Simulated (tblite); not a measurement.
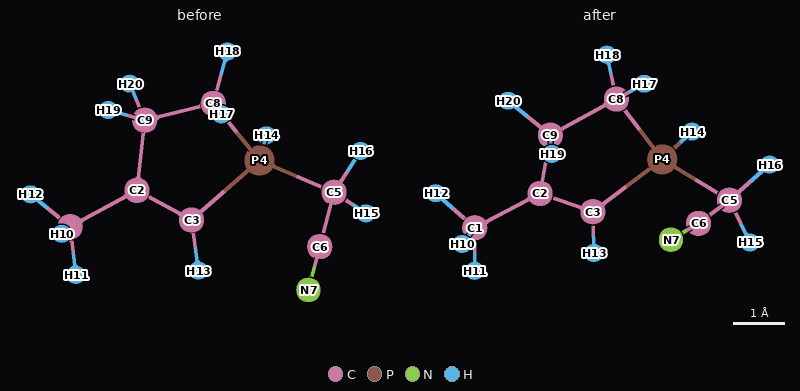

The structure of C₇H₁₁NP (charge +1) before (left) and after (right) a relaxation, at one scale.

A ball-and-stick model, seen face on.

Computed with tblite, GFN2-xTB geometry optimisation, gas phase. 

Q: Describe what moved and what it gained.

A: H19 moves most after the best rigid fit: 1.42 Å. By element the largest moves are H 1.42 Å, N 1.36 Å, C 0.71 Å, P 0.18 Å. Among the contacts that change: C8–C9 1.481 → 1.544 Å, P4–C5 1.784 → 1.834 Å, C2–C9 1.456 → 1.501 Å, C2–C3 1.302 → 1.348 Å. Bond angles that change, for instance: C3–P4–H14 105.8° → 115.3°, C5–P4–H14 115.7° → 106.3°, C2–C1–H10 103.1° → 109.9°. Groups turn about C8–C9 by about 50°, P4–C8 by about 50°, C2–C9 by about 35°. After 146 geometry steps the energy has fallen by 17.2 kcal/mol.

Run time: the GFN2-xTB geometry optimisation behind this (20 atoms in its input) took 1.2 s of wall time on one thread of Arm Neoverse V1, with a peak memory of 0.18 GiB. The host was shared with other jobs.
